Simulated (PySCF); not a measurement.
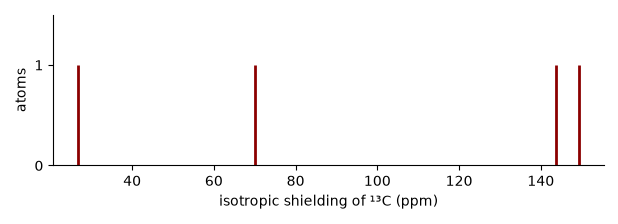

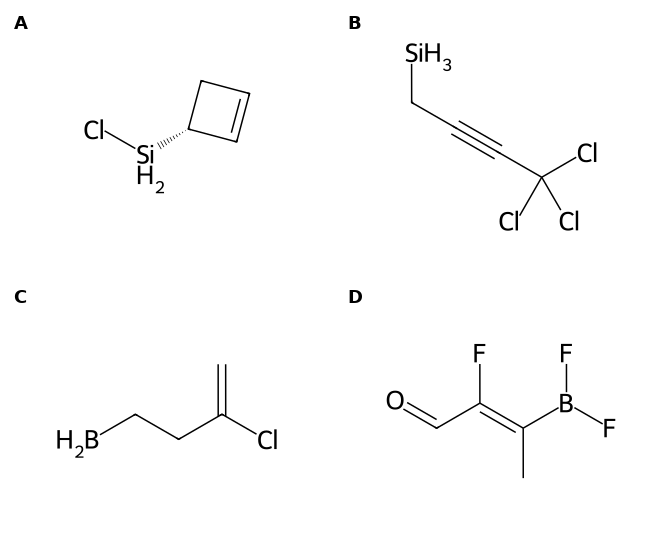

The sticks are computed shieldings of one of the molecules, for one fixed geometry (GFN2-xTB) with near-equal lines merged to their mean. Low shielding means a high chemical shift. Method: GIAO PBE0/pcSseg-1 NMR shielding, non-relativistic, gas phase (PySCF 2.14.0).

Match the spectrum to a structure.

C, `BCCC(=C)Cl`. Its 4 C atoms give lines at 26.8, 70.1, 143.6, 149.2 ppm.

The geometry is semi-empirical. Around B, Si such bond lengths and angles can be off by a tenth of an ångström or more and by several degrees, and values that hang on the shape move with them.

Timing: 4 timed runs behind this (PBE0/pcSseg-1 NMR shielding; inputs of 13 to 14 atoms) needed 62 to 93 s of wall time each, on one thread of Intel Xeon at 2.5 GHz. The hosts were shared with other jobs.
